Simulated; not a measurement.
## Electronic structure of AlBH4O···H2O in real space

```xyz
10

B    -0.0460    0.7239    0.0056
O    -0.3369   -1.1694    1.7725
H    -1.2654   -1.3593    1.5659
H     0.8819    0.2852   -0.6130
H    -1.1802    0.5463   -0.3442
O     0.1799    1.5647    1.0787
Al    1.1078    2.6716    1.9951
H     1.1723    2.3852    3.5527
H     1.7560    3.9187    1.2693
H    -0.3675   -0.2727    2.1822
```

Not at a stationary point (largest force 0.9 eV/Å).

The calculation used an electronic-structure code, RKS B3LYP-D4/6-31G*.

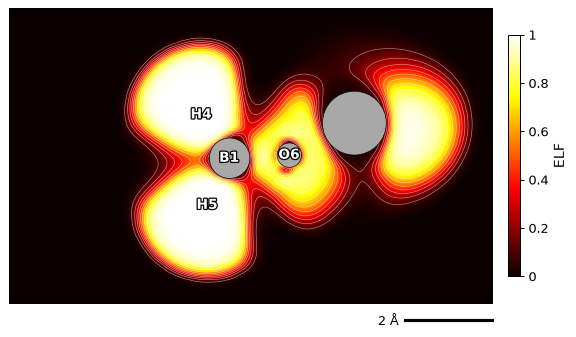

Figure 1. Electron localisation function on the plane of atoms H5, B1 and O6. Grey discs cover the atomic cores.

**What do the fields say about this system?**

The plane passes through B, H and O nuclei. B–O (1.38 Å): the ELF peaks at about 0.90 between the atoms (a shared but strongly polarised pair). B–H (1.20 Å): the ELF climbs to about 1 towards the hydrogen, as it does in any bond to H (an ordinary covalent bond to hydrogen). The ELF also peaks beside O6, away from the bonds: lone-pair regions.

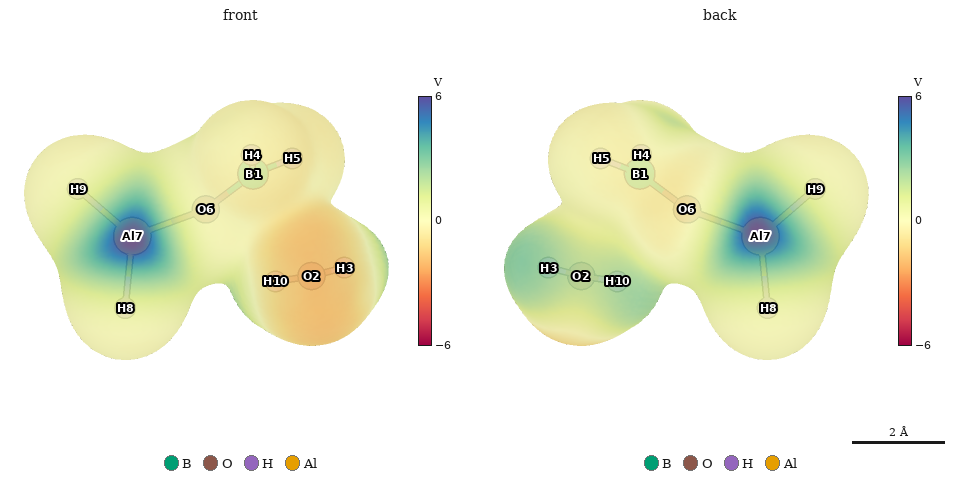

Figure 2. The molecular electrostatic potential painted on the density surface at 0.004 e/bohr³, seen from the front and from behind; the colour scale runs from red (negative) to blue (positive).

**Where is the surface potential most negative and most positive?**

The most negative region (about −1.9 V) lies over O2, the most positive (about +5.7 V) over Al7. O2 is a likely acceptor of a hydrogen bond.

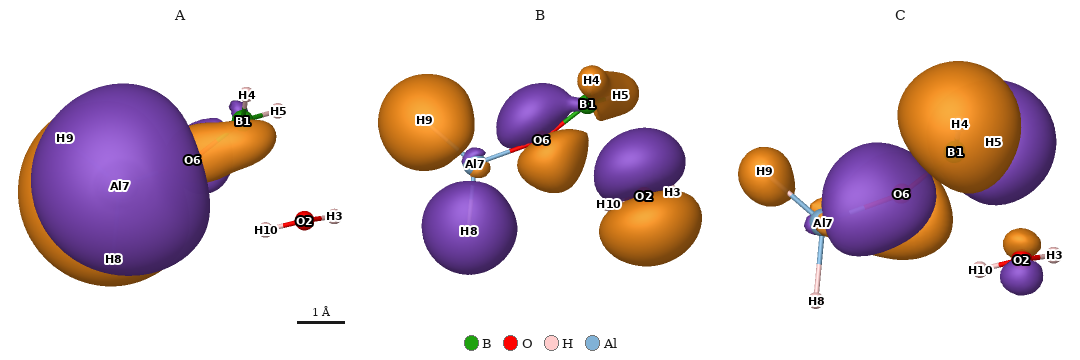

Figure 3. Three frontier orbitals at ±0.06 Å⁻³ᐟ² (orange and purple are the two phases), in no order.

**Which picture is the HOMO−1, the HOMO and the LUMO?**

B is the HOMO−1 (−8.14 eV). Its weight (Hirshfeld) is mainly on O2 (about 50 %), O6 (about 15 %), H9 (about 10 %) and H8 (about 10 %). C is the HOMO (−7.67 eV). It lies mainly on O6 (about 35 %), B1 (about 25 %), H4 (about 20 %) and H5 (about 15 %). A is the LUMO (−1.46 eV). It lies mainly on Al7 (about 80 %) and O6 (about 5 %).

**What is the HOMO–LUMO gap?**

6.21 eV between the orbital energies.

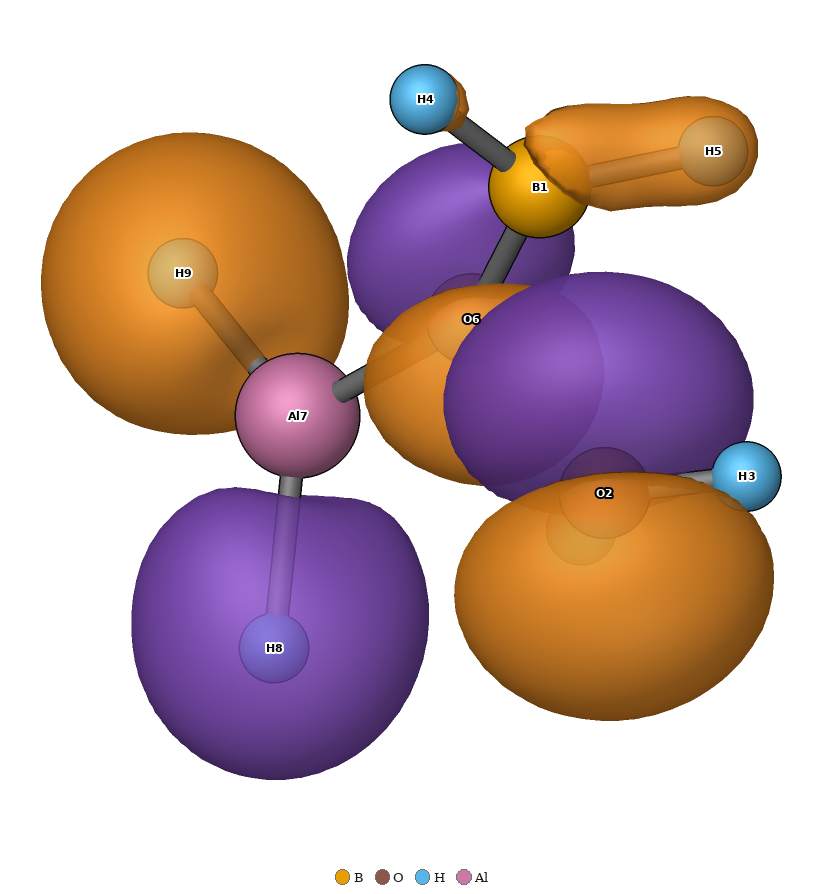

Figure 4. The HOMO−1 at ±0.08 Å⁻³ᐟ² (orange and purple are the two phases), seen at an oblique angle.

**Describe this orbital and give its energy.**

It lies mainly on O2 (about 50 %), O6 (about 15 %), H9 (about 10 %) and H8 (about 10 %). Its energy is −8.14 eV.

The B3LYP-D4/6-31G* relaxation behind this (10 atoms in its input) took 19 s of wall time on 2 threads of Intel Xeon 6975P-C (Granite Rapids), with a peak memory of 0.17 GiB. Launch command: `dft run input.yaml --threads 2 --pin off --max-ram 3072MiB --backend cpu --events-out ev --progress --plain --runs-dir out`. The host was shared, so the time is rough. The program was a development build.
